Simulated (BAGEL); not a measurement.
# A workflow on singlet GaSiH4O+

Aim: the energy (singlet GaSiH4O+, HF/def2-SVP), then a single-point energy (doublet GaSiH4O, NEVPT2(3,2)/def2-SVP) of GaH4OSi. 

The calculation is run with BAGEL 1.2.2.

### 1 Starting point

GaSiH4O+: 7 atoms, total charge +1, spin state singlet. SMILES of the parent species: `[SiH3][O][GaH]`. One bond was lengthened or shortened from a relaxed shape. That shape belongs to the parent species and isn't relaxed for this state.

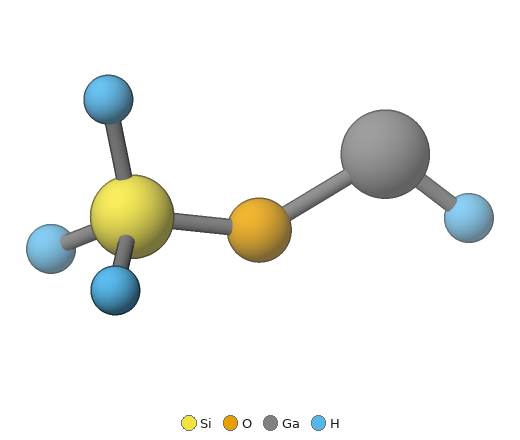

Viewed from a chosen angle; silicon yellow, oxygen amber, gallium grey, hydrogen blue.

### 2 A single-point energy at HF/def2-SVP (density fitting with svp-jkfit) (run 1)

File input.json:

```json
{ "bagel" : [

{
  "title" : "molecule",
  "basis" : "svp",
  "df_basis" : "svp-jkfit",
  "angstrom" : "true",
  "geometry" : [
    { "atom" : "Si", "xyz" : [      -0.824715,       0.419910,      -0.081499 ] },
    { "atom" : "O", "xyz" : [       0.364085,      -0.532190,       0.503401 ] },
    { "atom" : "Ga", "xyz" : [       2.054685,      -1.052590,       0.210801 ] },
    { "atom" : "H", "xyz" : [      -2.016615,      -0.405090,      -0.415699 ] },
    { "atom" : "H", "xyz" : [      -0.391315,       1.140610,      -1.312799 ] },
    { "atom" : "H", "xyz" : [      -1.213315,       1.429710,       0.939301 ] },
    { "atom" : "H", "xyz" : [       2.521500,      -1.941000,       1.134400 ] }
  ]
},

{
  "title" : "hf",
  "charge" : 1
},

{
  "title" : "print",
  "file" : "orbitals.molden",
  "orbitals" : "true"
}

]}
```

The run is started by

```bash
$ BAGEL_NUM_THREADS=1 BAGEL input.json > input.out
```

What it wrote:

```text
* using 1 threads per process

  ===============================================================
  ===============================================================

  *** Geometry ***

  { "atom" : "Si", "xyz" : [     -1.558485,      0.793515,     -0.154011 ] },
  { "atom" : "O", "xyz" : [      0.688021,     -1.005693,      0.951290 ] },
  { "atom" : "Ga", "xyz" : [      3.882792,     -1.989107,      0.398356 ] },
  { "atom" : "H", "xyz" : [     -3.810850,     -0.765509,     -0.785557 ] },
  { "atom" : "H", "xyz" : [     -0.739478,      2.155441,     -2.480831 ] },
  { "atom" : "H", "xyz" : [     -2.292833,      2.701760,      1.775022 ] },
  { "atom" : "H", "xyz" : [      4.764944,     -3.667958,      2.143705 ] },

  Number of auxiliary basis functions:      543

  Since a DF basis is specified, we compute 2- and 3-index integrals:
    o Being stored without compression. Storage requirement is 0.031 GB

  Number of basis functions:       84
  Number of electrons      :       57

    * METHOD: MOLECULE                             0.29

  *** RHF ***

  === Nuclear Repulsion ===
   228.8642048448

      * DIIS with orbital gradients will be used.

  === RHF iteration (svp) ===
      0      -2288.48633916          0.01869941           0.09
      1      -2288.54518817          0.01848811           0.09
      2      -2288.69260360          0.00145502           0.09
      3      -2288.69471205          0.00030695           0.09
      4      -2288.69482105          0.00010054           0.09
      5      -2288.69483689          0.00004064           0.09
      6      -2288.69483983          0.00001789           0.09
      7      -2288.69484025          0.00000671           0.09
      8      -2288.69484033          0.00000278           0.09
      9      -2288.69484034          0.00000126           0.09
     10      -2288.69484034          0.00000044           0.09
     11      -2288.69484034          0.00000015           0.09
     12      -2288.69484034          0.00000005           0.09
     13      -2288.69484034          0.00000002           0.09
     14      -2288.69484034          0.00000001           0.09
     15      -2288.69484034          0.00000000           0.09
    * SCF iteration converged.

    * Permanent dipole moment:
           (   -2.482095,     0.578549,     0.680987) a.u.

    * METHOD: HF                                   1.64

    * METHOD: PRINT                                0.02

  ===============================================================
```

Wall time 2.1 s (1 thread of Arm Neoverse V1, shared host); peak memory 0.14 GiB.

### 3 Doublet neutral GaSiH4O: a single-point energy at NEVPT2(3,2)/def2-SVP (density fitting with svp-jkfit) (run 2)

File calc.json:

```json
{ "bagel": [

{
  "title": "molecule",
  "basis": "svp",
  "df_basis": "svp-jkfit",
  "angstrom": true,
  "geometry": [
    { "atom": "Si", "xyz": [   -0.824715,    0.419910,   -0.081499 ] },
    { "atom": "O", "xyz": [    0.364085,   -0.532190,    0.503401 ] },
    { "atom": "Ga", "xyz": [    2.054685,   -1.052590,    0.210801 ] },
    { "atom": "H", "xyz": [   -2.016615,   -0.405090,   -0.415699 ] },
    { "atom": "H", "xyz": [   -0.391315,    1.140610,   -1.312799 ] },
    { "atom": "H", "xyz": [   -1.213315,    1.429710,    0.939301 ] },
    { "atom": "H", "xyz": [    2.521500,   -1.941000,    1.134400 ] }
  ]
},
{ "title": "hf", "charge": 1 },
{ "title": "casscf", "nstate": 1, "nact": 2, "nclosed": 27, "nspin": 1, "active": [23, 29], "maxiter": 200, "natocc": true },
{
  "title": "nevpt2",
  "nstate": 1,
  "nact": 2,
  "nclosed": 27,
  "nspin": 1,
  "active": [23, 29],
  "maxiter": 200,
  "natocc": true,
  "ncore": 15
},
{ "title": "print", "file": "orbitals.molden", "orbitals": true }

]}
```

The run is started by

```bash
$ BAGEL_NUM_THREADS=1 BAGEL calc.json > calc.out
```

What it wrote:

```text
* using 1 threads per process

  ===============================================================
  ===============================================================

  *** Geometry ***

  { "atom" : "Si", "xyz" : [     -1.558485,      0.793515,     -0.154011 ] },
  { "atom" : "O", "xyz" : [      0.688021,     -1.005693,      0.951290 ] },
  { "atom" : "Ga", "xyz" : [      3.882792,     -1.989107,      0.398356 ] },
  { "atom" : "H", "xyz" : [     -3.810850,     -0.765509,     -0.785557 ] },
  { "atom" : "H", "xyz" : [     -0.739478,      2.155441,     -2.480831 ] },
  { "atom" : "H", "xyz" : [     -2.292833,      2.701760,      1.775022 ] },
  { "atom" : "H", "xyz" : [      4.764944,     -3.667958,      2.143705 ] },

  Number of auxiliary basis functions:      543

  Since a DF basis is specified, we compute 2- and 3-index integrals:
    o Being stored without compression. Storage requirement is 0.031 GB

  Number of basis functions:       84
  Number of electrons      :       57

    * METHOD: MOLECULE                             0.29

  *** RHF ***

  === Nuclear Repulsion ===
   228.8642048448

      * DIIS with orbital gradients will be used.

  === RHF iteration (svp) ===
      0      -2288.48633916          0.01869941           0.09
      1      -2288.54518817          0.01848811           0.09
      2      -2288.69260360          0.00145502           0.09
      3      -2288.69471205          0.00030695           0.09
      4      -2288.69482105          0.00010054           0.09
      5      -2288.69483689          0.00004064           0.09
      6      -2288.69483983          0.00001789           0.09
      7      -2288.69484025          0.00000671           0.09
      8      -2288.69484033          0.00000278           0.09
      9      -2288.69484034          0.00000126           0.09
     10      -2288.69484034          0.00000044           0.09
     11      -2288.69484034          0.00000015           0.09
     12      -2288.69484034          0.00000005           0.09
     13      -2288.69484034          0.00000002           0.09
     14      -2288.69484034          0.00000001           0.09
     15      -2288.69484034          0.00000000           0.09
    * SCF iteration converged.

    * Permanent dipole moment:
           (   -2.482095,     0.578549,     0.680987) a.u.

    * METHOD: HF                                   1.63

  ---------------------------
      CASSCF calculation
  ---------------------------

    ==== Active orbitals : =====
         Orbital 23
         Orbital 29
    ============================

    * nstate   :      1
    * nclosed  :     27
    * nact     :      2
    * nvirt    :     55
  === CASSCF iteration (svp) ===

    * Using the second-order algorithm

      0  0     -2288.96700337     9.28e-03      0.02

      1  0     -2288.98753749     4.91e-04      0.46

      2  0     -2288.98759604     1.89e-04      0.42

      3  0     -2288.98757643     6.02e-03      0.38

      4  0     -2288.98759614     3.04e-05      2.51

      5  0     -2288.98759517     1.45e-03      1.00

      6  0     -2288.98759631     3.28e-05      2.10

      7  0     -2288.98759631     1.84e-05      0.37

      8  0     -2288.98759631     7.48e-06      0.63

      9  0     -2288.98759618     4.96e-04      0.78

  ERROR: EXCEPTION RAISED:  max size reached in AugHess
```

Wall time 14 s (1 thread of Arm Neoverse V1, shared host); peak memory 0.14 GiB.

The run stopped without converging.

### 4 Results

```
                         quantity                      value
 run 1, HF/def2-SVP: total energy             -2288.69484 Eh
  run 1, HF/def2-SVP: HOMO energy                  -16.22 eV
  run 1, HF/def2-SVP: LUMO energy                   -7.37 eV
run 1, HF/def2-SVP: HOMO–LUMO gap                    8.86 eV
          doublet neutral GaSiH4O  no result (not converged)
```

What this shows: 1 of the 2 runs did not end normally.
